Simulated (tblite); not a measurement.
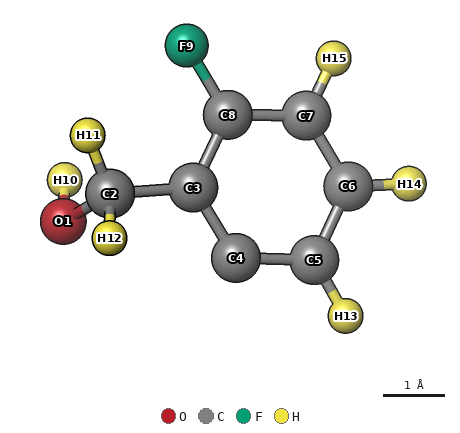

This is the input geometry for a relaxation of C₇H₆FO (multiplicity 2). Style: ball-and-stick. Shown at a tilt.

Theory: tblite 0.8.0, GFN2-xTB geometry optimisation, gas phase.

```xyz
15

O     2.5654   -0.4162    0.8895
C     2.0124   -0.3175   -0.4121
C     0.5463   -0.1808   -0.1967
C    -0.1578   -1.3201    0.1355
C    -1.5323   -1.3207    0.3612
C    -2.1717   -0.1053    0.1982
C    -1.4790    1.0390   -0.1440
C    -0.1037    1.0232   -0.3437
F     0.5758    2.1407   -0.6845
H     2.3836    0.4383    1.3739
H     2.4306    0.5461   -0.9446
H     2.2010   -1.2467   -0.9714
H    -2.0477   -2.2220    0.6281
H    -3.2346   -0.0367    0.3456
H    -1.9929    1.9866   -0.2570
```

### Where does the relaxation end?

H10 moves most after the best rigid fit: 1.00 Å. Largest moves by element: H 1.00 Å, O 0.68 Å, F 0.52 Å, C 0.29 Å. Some distances before and after: O1–H10 0.999 → 0.965 Å, C4–C5 1.393 → 1.362 Å, C2–C3 1.488 → 1.514 Å, C3–C8 1.376 → 1.398 Å. Among the angles between lasting bonds that change: O1–C2–C3 104.9° → 113.5°, C2–C3–C4 117.5° → 124.0°, C4–C3–C8 120.5° → 114.7°. Among other motions, torsion angles change about C2–C3 by about 45°. The energy falls by 26.2 kJ/mol in 106 geometry steps. Cost: 0.61 s on 1 thread of Arm Neoverse V1, on a shared host.

The structure at the end:

```xyz
15

O     2.7569    0.2191    0.7229
C     2.0428   -0.4354   -0.2932
C     0.5407   -0.3264   -0.1411
C    -0.2976   -1.4001   -0.0438
C    -1.6520   -1.3559    0.0955
C    -2.2445   -0.0952    0.1494
C    -1.4627    1.0419    0.0573
C    -0.0945    0.9180   -0.0877
F     0.6620    2.0398   -0.1832
H     2.5493    1.1612    0.6977
H     2.3258   -0.0417   -1.2830
H     2.3348   -1.4860   -0.2381
H    -2.2508   -2.2498    0.1671
H    -3.3146   -0.0091    0.2641
H    -1.9000    2.0274    0.0942
```

After the run, drawn alike:

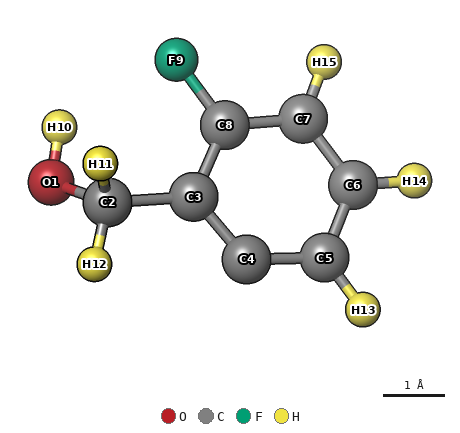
